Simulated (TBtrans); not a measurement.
# Eigenchannels: Au chain with one S atom in line

The transmission of an Au chain with one S atom in line is taken apart here into eigenchannels, independent ways through the junction (PBE in SIESTA and TBtrans, DZP basis). They are numbered by size at each energy, so that one number can stand for different waves at different energies. Spin–orbit coupling is left out. Both spins are treated alike.

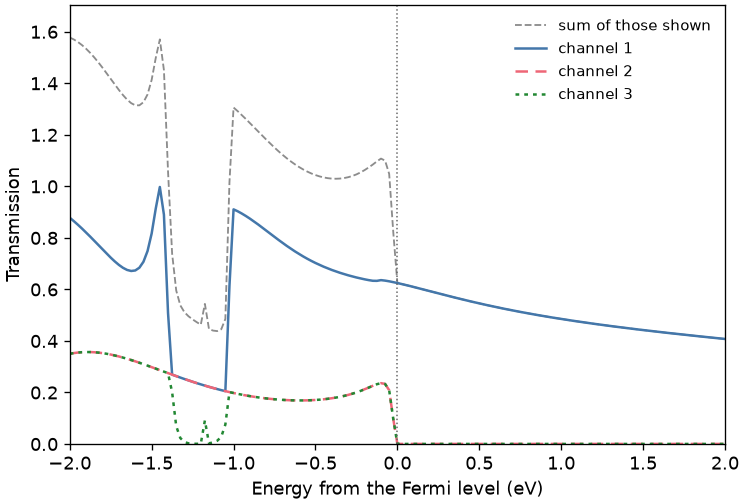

At the Fermi level channel 1, channel 2 and channel 3 pass 0.62, 0.00 and 0.00 of an electron wave for each spin; at low temperature practically all the current takes one of them. In this window channel 2 passes more than a tenth only up to −0.05 eV. The leads are straight, evenly spaced chains, which a free chain of such atoms needn't be.

Unless a measurement is named, the values are calculated.

The run (TBtrans, transmission, PBE, Au10S, 11 atoms, k-mesh 1×1×2, basis DZP, transverse mesh 1×1) took 2.8 s on 1 thread of Intel Xeon 6975P-C (Granite Rapids), shared host. The earlier runs whose files it reads are not counted.
